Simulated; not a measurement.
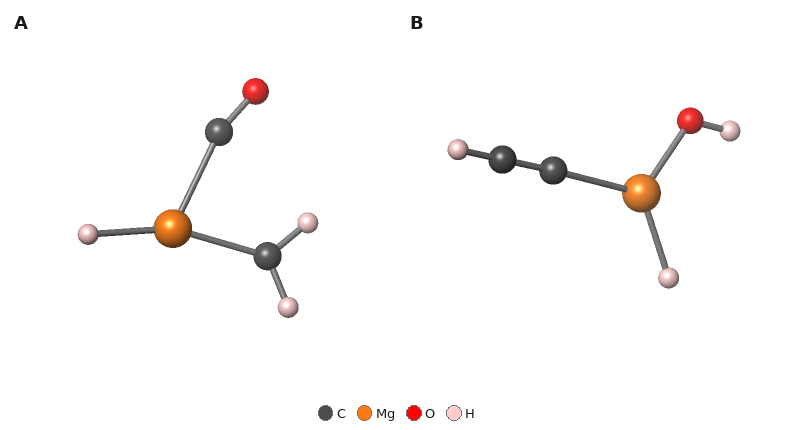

2 stationary structures of one formula. Charge −1, singlet. Geometries: PBE0-D4/def2-TZVPD. Electronic energies: ωB97M-V/def2-TZVPPD, without zero-point energy. No frequency run is at hand to confirm each as a minimum. Each is one conformer, not always the lowest.

### Rank them by energy, lowest first.

B is lowest (Cs); A lies 263.5 kJ/mol above it (Cs).

Run times: two timed runs behind this (wB97M-V/def2-TZVPPD; inputs of 7 atoms) needed 14 s of wall time each, on 2 threads of Arm Neoverse V2. The hosts were shared with other jobs. The program was a development build.
